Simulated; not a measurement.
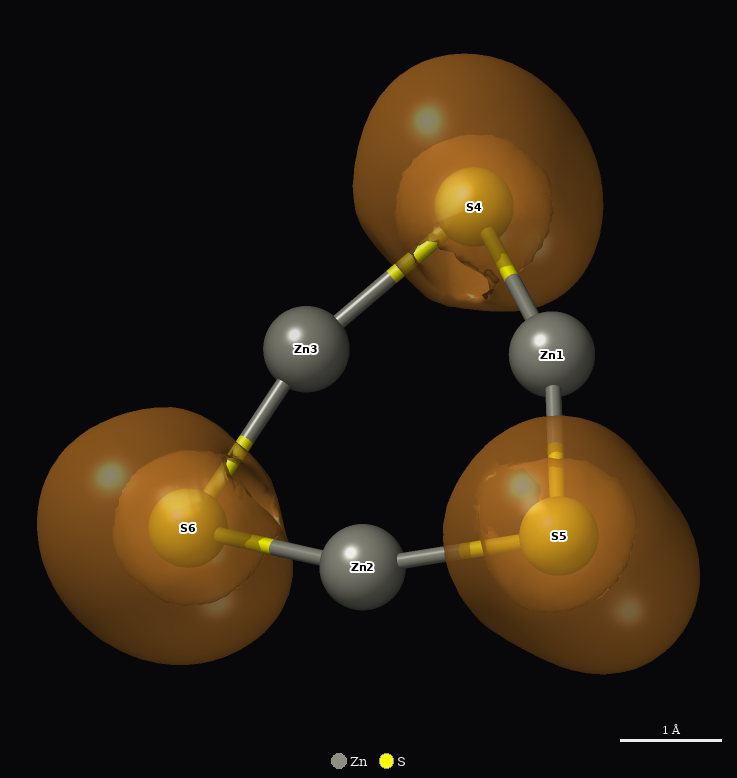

*S3Zn3. Isosurface of the ELF at 0.75 (orange), seen at a tilt. Core shells and regions of very low density are left out.*

Geometry: PBE0-D4/def2-SVP.

Theory: RKS PBE0-D4/def2-TZVP.

```json
{"atom": "Zn", "x (Å)": "-1.6382", "y (Å)": "0.1169", "z (Å)": "0.0095"}
{"atom": "Zn", "x (Å)": "0.7177", "y (Å)": "-1.4768", "z (Å)": "-0.0354"}
{"atom": "Zn", "x (Å)": "0.9204", "y (Å)": "1.3599", "z (Å)": "0.0259"}
{"atom": "S", "x (Å)": "-1.0838", "y (Å)": "2.2301", "z (Å)": "0.0535"}
{"atom": "S", "x (Å)": "-1.3900", "y (Å)": "-2.0536", "z (Å)": "-0.0402"}
{"atom": "S", "x (Å)": "2.4738", "y (Å)": "-0.1765", "z (Å)": "-0.0133"}
```

### Describe the localisation domains.

The surface consists of three regions wrapped around S (the valence shell of each).

Values along some short contacts:
Zn–S (2.19 Å): the ELF peaks at about 0.80 in the valence shell of S, 0.9 Å from its nucleus, and is about 0.50 at the midpoint.

Time and hardware: the PBE0-D4/def2-TZVP single point behind this (6 atoms in its input) took 14 s of wall time on 4 threads of Intel Xeon Platinum 8259CL. The host was shared, so the time is rough. The program was a development build.
